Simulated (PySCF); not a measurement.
# C2H6O2SSi: magnetic properties

Wanted: magnetic properties for C2H6O2SSi (`S[SiH]1OCCO1`).

Computed with PySCF 2.14.0 and routines of our own; the level stands in each step. Atoms count from 0.

## 1. The system as given

12 atoms, charge 0, multiplicity 1; geometry from: GFN2-xTB.

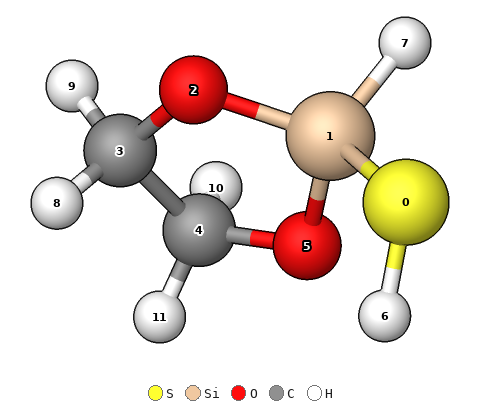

The starting geometry (sulfur yellow, silicon light orange, oxygen red, carbon grey, hydrogen white).

## 2. Relaxing the molecule at PBE0-D3(BJ)/def2-SVP

Job settings and geometry (Å):

```
{"job": {"xc": "PBE0", "basis": "def2-SVP", "d3": "d3bj", "grid": 1, "kind": "geom"}, "charge": 0, "multiplicity": 1}
S      2.897734     0.445092     0.858955
Si     1.009515     0.832740    -0.033337
O     -0.276657     0.927321     0.970592
C     -1.268022    -0.004293     0.638651
C     -0.858364    -0.683506    -0.685088
O      0.514818    -0.488716    -0.860954
H      2.901596    -0.867675     0.675565
H      1.092296     2.037270    -0.834882
H     -1.342213    -0.734263     1.450471
H     -2.222158     0.517123     0.536978
H     -1.388565    -0.225517    -1.525413
H     -1.058782    -1.756262    -0.673436
```

Started as:

```bash
OMP_NUM_THREADS=1 python excited_run.py task.json out
```

The driver reads the jobs from task.json and runs them one after another.

Standard output:

```text
step   0  E = -917.14707560  max force = 0.021773
step   1  E = -917.15238913  max force = 0.005318
step   2  E = -917.15298578  max force = 0.002056
step   3  E = -917.15368401  max force = 0.003214
step   4  E = -917.15403386  max force = 0.002936
step   5  E = -917.15422021  max force = 0.001426
step   6  E = -917.15426390  max force = 0.000624
step   7  E = -917.15427321  max force = 0.000483
step   8  E = -917.15427450  max force = 0.000419
optimisation converged
```

Wall time 36 s (1 thread of Arm Neoverse V1, shared host); peak memory 0.6 GiB.

The steps of the relaxation:

```
step  energy from step 0 (eV)  largest force component (eV/Å)
   0                   0.0000                          1.1196
   1                  -0.1446                          0.2735
   2                  -0.1608                          0.1057
   3                  -0.1798                          0.1653
   4                  -0.1893                          0.1510
   5                  -0.1944                          0.0733
   6                  -0.1956                          0.0321
   7                  -0.1959                          0.0248
   8                  -0.1959                          0.0215
```

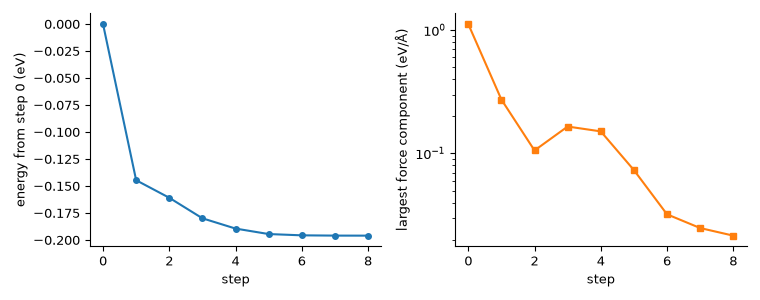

Energy and largest force along the relaxation.

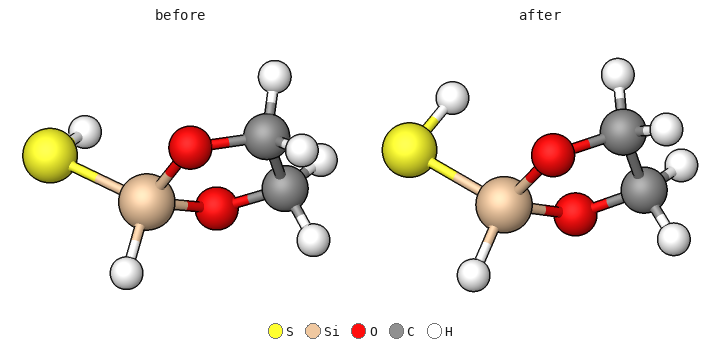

Before and after, at one scale.

Close pairs (by a distance rule), those that changed most:

| bond | before (Å) | after (Å) | change (Å) |
| --- | --- | --- | --- |
| Si1–O2 | 1.634 | 1.676 | +0.041 |
| Si1–O5 | 1.636 | 1.674 | +0.039 |
| Si1–H7 | 1.449 | 1.481 | +0.032 |
| S0–H6 | 1.326 | 1.352 | +0.026 |
| C4–O5 | 1.398 | 1.416 | +0.018 |
| O2–C3 | 1.400 | 1.414 | +0.014 |
| C3–H8 | 1.094 | 1.107 | +0.012 |
| C4–H10 | 1.094 | 1.106 | +0.012 |

The end geometry stands in the next job.

```
                         at the end point                value
  point group (found at 0.08 Å tolerance)                   C1
rotational constants (GHz, main isotopes)  5.082, 1.609, 1.444
                        dipole moment (D)                 2.29
```

## 3. Magnetic properties: GIAO CAM-B3LYP/pcSseg-1

Job settings and geometry (Å):

```
{"job": {"kind": "mag", "xc": "CAM-B3LYP", "basis": "pcSseg-1", "isotopologues": 2}, "charge": 0, "multiplicity": 1}
S      2.830931     0.482158     0.911837
Si     1.025893     0.894129    -0.124861
O     -0.367288     1.032391     0.795832
C     -1.175016    -0.113733     0.612137
C     -0.852960    -0.671191    -0.780180
O      0.522280    -0.430381    -1.016853
H      2.440877    -0.755405     1.291276
H      1.277268     2.146033    -0.874655
H     -0.949510    -0.864038     1.393576
H     -2.236284     0.164062     0.706614
H     -1.459528    -0.163808    -1.553140
H     -1.053780    -1.751949    -0.845205
```

Level: GIAO CAM-B3LYP/pcSseg-1 magnetisability, rotational g tensor and spin-rotation constants, non-relativistic, gas phase.

Standard output:

```text
coarse grid: 11312 points
cycle   1  E = -917.7030150081  dE =  9.367e-01  |g| = 9.385e-01  |ddm| = 3.135e+00
cycle   2  E = -917.6144189285  dE =  8.860e-02  |g| = 1.216e+00  |ddm| = 1.420e+00
cycle   3  E = -917.8630740765  dE = -2.487e-01  |g| = 6.792e-02  |ddm| = 8.151e-01
cycle   4  E = -917.8639963861  dE = -9.223e-04  |g| = 2.926e-02  |ddm| = 9.679e-02
cycle   5  E = -917.8641920693  dE = -1.957e-04  |g| = 4.519e-03  |ddm| = 3.516e-02
cycle   6  E = -917.8641965034  dE = -4.434e-06  |g| = 1.231e-03  |ddm| = 5.936e-03
final grid: 100736 points
cycle   7  E = -917.9278871848  dE = -1.517e-05  |g| = 3.698e-03  |ddm| = 9.244e-03
cycle   8  E = -917.9278861968  dE =  9.880e-07  |g| = 4.504e-03  |ddm| = 4.455e-03
cycle   9  E = -917.9278896323  dE = -3.436e-06  |g| = 3.752e-04  |ddm| = 2.541e-03
cycle  10  E = -917.9278896565  dE = -2.414e-08  |g| = 1.353e-04  |ddm| = 3.588e-04
cycle  11  E = -917.9278896604  dE = -3.961e-09  |g| = 3.633e-05  |ddm| = 1.301e-04
cycle  12  E = -917.9278896606  dE = -2.151e-10  |g| = 1.471e-05  |ddm| = 3.612e-05
converged SCF energy = -917.9278896606

Magnetisability tensor (1e-30 J/T^2)
    -1218.46       -8.78      -35.30
       -8.78    -1196.49       49.89
      -35.30       49.89    -1151.19
isotropic -1188.71   principal values   -1240.18  -1217.77  -1108.18
isotropic susceptibility -71.586 1e-6 cm^3/mol

Inertial axes            a          b          c
rot. const./GHz      5.0824     1.6095     1.4435
chi total           -73.983    -66.763    -74.012
chi diamagnetic    -336.911   -828.536   -901.198
chi paramagnetic    262.928    761.773    827.186
quadrupole/D A        3.490     -9.413      5.922
g nuclear            0.5853     0.5628     0.5480
g electronic        -0.6278    -0.5760    -0.5610
g total             -0.0425    -0.0132    -0.0130

Spin-rotation constants (kHz, H = +C I.J)
atom  isotope        aa         bb         cc
  6     1H       -0.475     -0.204     -0.017
  7     1H       -0.382     -0.147      0.062
  8     1H       -0.464     -0.152      0.053
  9     1H        0.035     -0.085     -0.150
 10     1H       -0.261     -0.153     -0.003
 11     1H       -0.439     -0.086     -0.014
  0    33S*       1.185      0.303      0.170
  1   29Si*      -3.431     -0.955     -0.999
  2    17O*      -0.683     -0.089     -0.143
  3    13C*       1.056      0.362      0.322
* in the singly substituted isotopologue

Isotopologues: g along a, b, c
2H    at 6,7,8,9,10,11     -0.0366    -0.0120    -0.0121
34S   at 0                 -0.0423    -0.0127    -0.0126
```

Wall time 22 s (1 thread of Arm Neoverse V1, shared host); peak memory 0.82 GiB.

In short:

```
              quantity                      value
       magnetisability           -1189·10⁻³⁰ J/T²
  molar susceptibility         -71.6·10⁻⁶ cm³/mol
rotational g (a, b, c)  -0.0425, -0.0132, -0.0130
```

## 4. Magnetic properties: GIAO BHandHLYP/ANO-RCC-VDZP

Settings changed since step 3:

```diff
@@ -1,2 +1,2 @@
-{"job": {"kind": "mag", "xc": "CAM-B3LYP", "basis": "pcSseg-1", "isotopologues": 2}, "charge": 0, "multiplicity": 1}
+{"job": {"kind": "mag", "xc": "BHandHLYP", "basis": "ANO-RCC-VDZP", "scf": {"diis": false, "max_cycle": 56}}, "charge": 0, "multiplicity": 1}
 S      2.830931     0.482158     0.911837
```

With the program's defaults for keys left out, this is: GIAO BHandHLYP/ANO-RCC-VDZP magnetisability, rotational g tensor and spin-rotation constants, non-relativistic, gas phase.

Standard output:

```text
final grid: 100736 points
cycle   1  E = -917.4760292533  dE =  9.700e-01  |g| = 8.205e-01  |ddm| = 4.707e+00
cycle   2  E = -917.4267537698  dE =  4.928e-02  |g| = 9.957e-01  |ddm| = 1.390e+00
cycle   3  E = -917.3469492129  dE =  7.980e-02  |g| = 1.200e+00  |ddm| = 1.514e+00
cycle   4  E = -917.1452322645  dE =  2.017e-01  |g| = 1.562e+00  |ddm| = 1.958e+00
cycle   5  E = -916.9559891290  dE =  1.892e-01  |g| = 1.860e+00  |ddm| = 2.378e+00
cycle   6  E = -916.3220281580  dE =  6.340e-01  |g| = 2.520e+00  |ddm| = 3.340e+00
cycle   7  E = -915.8905042467  dE =  4.315e-01  |g| = 2.920e+00  |ddm| = 3.967e+00
cycle   8  E = -909.1759586859  dE =  6.715e+00  |g| = 4.753e+00  |ddm| = 1.367e+01
cycle   9  E = -892.9123979828  dE =  1.626e+01  |g| = 7.816e+00  |ddm| = 1.563e+01
cycle  10  E = -791.6931900337  dE =  1.012e+02  |g| = 8.875e+00  |ddm| = 4.768e+01
[... 36 cycles left out ...]
cycle  47  E = -508.4361728814  dE =  1.737e+02  |g| = 1.797e+01  |ddm| = 7.248e+01
cycle  48  E = -682.1834372488  dE = -1.737e+02  |g| = 7.384e+00  |ddm| = 7.248e+01
cycle  49  E = -508.4361728814  dE =  1.737e+02  |g| = 1.797e+01  |ddm| = 7.248e+01
cycle  50  E = -682.1834372488  dE = -1.737e+02  |g| = 7.384e+00  |ddm| = 7.248e+01
cycle  51  E = -508.4361728814  dE =  1.737e+02  |g| = 1.797e+01  |ddm| = 7.248e+01
cycle  52  E = -682.1834372488  dE = -1.737e+02  |g| = 7.384e+00  |ddm| = 7.248e+01
cycle  53  E = -508.4361728814  dE =  1.737e+02  |g| = 1.797e+01  |ddm| = 7.248e+01
cycle  54  E = -682.1834372488  dE = -1.737e+02  |g| = 7.384e+00  |ddm| = 7.248e+01
cycle  55  E = -508.4361728814  dE =  1.737e+02  |g| = 1.797e+01  |ddm| = 7.248e+01
cycle  56  E = -682.1834372488  dE = -1.737e+02  |g| = 7.384e+00  |ddm| = 7.248e+01
SCF not converged, last energy = -682.1834372488
```

It took 33 s on 1 thread of Arm Neoverse V1, shared host; peak memory 0.6 GiB.

Why it failed: The SCF swings between two densities 173.75 Eh apart: plain iteration without DIIS overshoots. Cure: turn DIIS on. Numbers printed on the way are no properties of the molecule.

## 5. Outcome

```
                                                quantity                               value
                                             point group                                  C1
                    rotational constants (main isotopes)                5.08, 1.61, 1.44 GHz
       magnetisability (step 3, GIAO CAM-B3LYP/pcSseg-1)                    -1189·10⁻³⁰ J/T²
  molar susceptibility (step 3, GIAO CAM-B3LYP/pcSseg-1)                  -71.6·10⁻⁶ cm³/mol
rotational g (a, b, c) (step 3, GIAO CAM-B3LYP/pcSseg-1)           -0.0425, -0.0132, -0.0130
                                                    runs  1 failed, 0 ended on unsound input
```

**Reading.** Over 8 steps the energy fell by 0.196 eV; of the close pairs, Si1–O2 changed most, 1.634 to 1.676 Å. Vibrational averaging and real surroundings are missing from these values.
